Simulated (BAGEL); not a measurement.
# C3HNS (SMILES N#CC=C=S) at HF/def2-SVP (density fitting with qzvpp-jkfit)

Aim: the electronic atomisation energy of C3HNS at HF/def2-SVP (density fitting with qzvpp-jkfit), from 5 runs. 

The calculation is run with BAGEL 1.2.2.

17 further runs of the same task are left out: 1 that didn't finish, 16 set aside as unsound or not needed.

## Step 1: Starting point

C3HNS has 6 atoms, charge 0, and is taken as a singlet. As SMILES, `N#CC=C=S`. The shape is that of a GFN2-xTB optimisation.

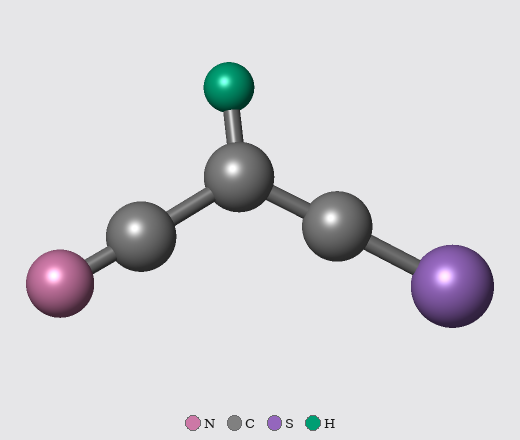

The structure, seen from a chosen angle (nitrogen pink, carbon grey, sulfur purple, hydrogen teal).

## Step 2: The energy at HF/def2-SVP (density fitting with qzvpp-jkfit)

calc.json

```json
{ "bagel" : [

{
  "title" : "molecule",
  "basis" : "svp",
  "df_basis" : "qzvpp-jkfit",
  "angstrom" : true,
  "geometry" : [
    { "atom" : "N", "xyz" : [    1.152750,   -1.958900,    0.707720 ] },
    { "atom" : "C", "xyz" : [    0.658840,   -0.939350,    0.532730 ] },
    { "atom" : "C", "xyz" : [    0.063240,    0.317710,    0.344340 ] },
    { "atom" : "C", "xyz" : [   -0.634350,    0.608850,   -0.724800 ] },
    { "atom" : "S", "xyz" : [   -1.451100,    0.933140,   -1.997220 ] },
    { "atom" : "H", "xyz" : [    0.210620,    1.038540,    1.137220 ] }
  ]
},
{ "title" : "hf" },
{ "title" : "print", "file" : "orbitals.molden", "orbitals" : true }

]}
```

Started as:

```console
$ BAGEL_NUM_THREADS=1 BAGEL calc.json > calc.out
```

The log of the run:

```text
* using 1 threads per process

  ===============================================================
  ===============================================================

  *** Geometry ***

  { "atom" : "N", "xyz" : [      2.178382,     -3.701785,      1.337397 ] },
  { "atom" : "C", "xyz" : [      1.245027,     -1.775114,      1.006714 ] },
  { "atom" : "C", "xyz" : [      0.119506,      0.600385,      0.650708 ] },
  { "atom" : "C", "xyz" : [     -1.198748,      1.150560,     -1.369673 ] },
  { "atom" : "S", "xyz" : [     -2.742182,      1.763379,     -3.774199 ] },
  { "atom" : "H", "xyz" : [      0.398014,      1.962556,      2.149034 ] },

  Number of auxiliary basis functions:      448

  Since a DF basis is specified, we compute 2- and 3-index integrals:
    o Being stored without compression. Storage requirement is 0.022 GB

  Number of basis functions:       79
  Number of electrons      :       42

    * METHOD: MOLECULE                             0.21

  *** RHF ***

  === Nuclear Repulsion ===
   156.7608609622

      * DIIS with orbital gradients will be used.

  === RHF iteration (svp) ===
      0       -565.66942524          0.01562491           0.07
      1       -565.77412997          0.01207456           0.06
      2       -565.83579240          0.00260134           0.06
[... 16 lines of this table left out ...]
     19       -565.84083573          0.00000001           0.05
    * SCF iteration converged.

    * Permanent dipole moment:
           (    0.664104,    -1.367939,     0.234815) a.u.

    * METHOD: HF                                   1.30

    * METHOD: PRINT                                0.01

  ===============================================================
```

Run time: 1.9 s. Hardware: 1 thread of Intel Xeon Platinum 8488C (Sapphire Rapids), shared host; peak memory 0.1 GiB.

## Step 3: The C atom at the same level

hf.json

```json
{ "bagel": [

{
  "title": "molecule",
  "basis": "svp",
  "df_basis": "qzvpp-jkfit",
  "angstrom": "true",
  "geometry": [
    { "atom": "C", "xyz": [    0.000000,    0.000000,    0.000000 ] }
  ]
},
{ "title": "uhf", "charge": 0, "nopen": 2 },
{ "title": "print", "file": "orbitals.molden", "orbitals": "true" }

]}
```

Run the same way, it converges to -37.64522 Eh (log not shown).

## Step 4: The H atom at the same level

job.json

```json
{ "bagel": [

{
  "title": "molecule",
  "basis": "svp",
  "df_basis": "qzvpp-jkfit",
  "angstrom": true,
  "geometry": [
    { "atom": "H", "xyz": [       0.000000,       0.000000,       0.000000 ] }
  ]
},

{ "title": "uhf", "nopen": 1 },

{ "title": "print", "file": "orbitals.molden", "orbitals": true }

]}
```

Run the same way, it converges to -0.49928 Eh (log not shown).

## Step 5: The N atom at the same level

calc.json

```json
{ "bagel" : [

{
  "title" : "molecule",
  "basis" : "svp",
  "df_basis" : "qzvpp-jkfit",
  "angstrom" : true,
  "geometry" : [
    { "atom" : "N", "xyz" : [       0.000000,       0.000000,       0.000000 ] }
  ]
},

{
  "title" : "uhf",
  "charge" : 0,
  "nopen" : 3
},

{
  "title" : "print",
  "file" : "orbitals.molden",
  "orbitals" : true
}

]}
```

Started as:

```console
$ BAGEL_NUM_THREADS=1 BAGEL calc.json > calc.out
```

The log of the run:

```text
* using 1 threads per process

  ===============================================================
  ===============================================================

  *** Geometry ***

  { "atom" : "N", "xyz" : [      0.000000,      0.000000,      0.000000 ] },

  Number of auxiliary basis functions:       77

  Since a DF basis is specified, we compute 2- and 3-index integrals:
    o Being stored without compression. Storage requirement is 0.000 GB

  Number of basis functions:       14
  Number of electrons      :        7

    * METHOD: MOLECULE                             0.02

  *** Open-shell HF ***

  === Nuclear Repulsion ===
     0.0000000000

      * DIIS with orbital gradients will be used.

  === UHF iteration (svp) ===
      0        -54.31843944          0.02173121           0.00
      1        -54.33392494          0.00617810           0.00
      2        -54.33605202          0.00247925           0.00
      3        -54.33650931          0.00013439           0.00
      4        -54.33651530          0.00003713           0.00
      5        -54.33651576          0.00000465           0.00
      6        -54.33651577          0.00000022           0.00
      7        -54.33651577          0.00000000           0.00
    * SCF iteration converged.

    * S^2 (UHF) is 3.7568

    * Permanent dipole moment:
           (   -0.000000,     0.000000,    -0.000000) a.u.

    * METHOD: UHF                                  0.03

    * METHOD: PRINT                                0.00

  ===============================================================
```

It took 0.44 s on 1 thread of Intel Xeon Platinum 8488C (Sapphire Rapids), shared host; peak memory 0.08 GiB.

## Step 6: The S atom at the same level

job.json

```json
{ "bagel": [

{
  "title": "molecule",
  "basis": "svp",
  "df_basis": "qzvpp-jkfit",
  "angstrom": true,
  "geometry": [
    { "atom": "S", "xyz": [       0.000000,       0.000000,       0.000000 ] }
  ]
},

{
  "title": "uhf",
  "nopen": 2
},

{
  "title": "print",
  "file": "orbitals.molden",
  "orbitals": true
}

]}
```

Started as:

```console
$ BAGEL_NUM_THREADS=1 BAGEL job.json > job.out
```

The log of the run:

```text
* using 1 threads per process

  ===============================================================
  ===============================================================

  *** Geometry ***

  { "atom" : "S", "xyz" : [      0.000000,      0.000000,      0.000000 ] },

  Number of auxiliary basis functions:      128

  Since a DF basis is specified, we compute 2- and 3-index integrals:
    o Being stored without compression. Storage requirement is 0.000 GB

  Number of basis functions:       18
  Number of electrons      :       16

    * METHOD: MOLECULE                             0.02

  *** Open-shell HF ***

  === Nuclear Repulsion ===
     0.0000000000

      * DIIS with orbital gradients will be used.

  === UHF iteration (svp) ===
      0       -397.35933581          0.00792770           0.00
      1       -397.36569201          0.00167615           0.00
      2       -397.36629748          0.00054160           0.00
      3       -397.36637989          0.00012193           0.00
      4       -397.36638316          0.00002026           0.00
      5       -397.36638323          0.00000219           0.00
      6       -397.36638323          0.00000017           0.00
      7       -397.36638323          0.00000006           0.00
      8       -397.36638323          0.00000001           0.00
      9       -397.36638323          0.00000000           0.00
    * SCF iteration converged.

    * S^2 (UHF) is 2.0064

    * Permanent dipole moment:
           (    0.000000,    -0.000000,     0.000000) a.u.

    * METHOD: UHF                                  0.04

    * METHOD: PRINT                                0.00

  ===============================================================
```

It took 0.42 s on 1 thread of Intel Xeon Platinum 8488C (Sapphire Rapids), shared host; peak memory 0.08 GiB.

## Step 7: Outcome

Level: HF/def2-SVP (density fitting with qzvpp-jkfit).

| quantity | value |
| --- | --- |
| molecule: total energy | -565.84084 Eh |
| molecule: dipole moment | 3.91 D |
| molecule: HOMO energy | -9.70 eV |
| molecule: LUMO energy | 0.74 eV |
| molecule: HOMO–LUMO gap | 10.44 eV |
| C atom: total energy | -37.64522 Eh |
| C atom: dipole moment | 0.00 D |
| C atom: ⟨S²⟩ | 2.007 |
| H atom: total energy | -0.49928 Eh |
| H atom: dipole moment | 0.00 D |
| H atom: ⟨S²⟩ | 0.750 |
| N atom: total energy | -54.33652 Eh |
| N atom: dipole moment | 0.00 D |
| N atom: ⟨S²⟩ | 3.757 |
| S atom: total energy | -397.36638 Eh |
| S atom: dipole moment | 0.00 D |
| S atom: ⟨S²⟩ | 2.006 |
| electronic atomisation energy | 19.129 eV |

What this shows: Taking the molecule apart into free atoms costs 19.13 eV (1846 kJ/mol), before zero-point energy and without spin-orbit coupling. Hartree–Fock lacks the correlation of the bonding pairs, which as a rule makes this value much too low; in minimal bases other errors can mask that.
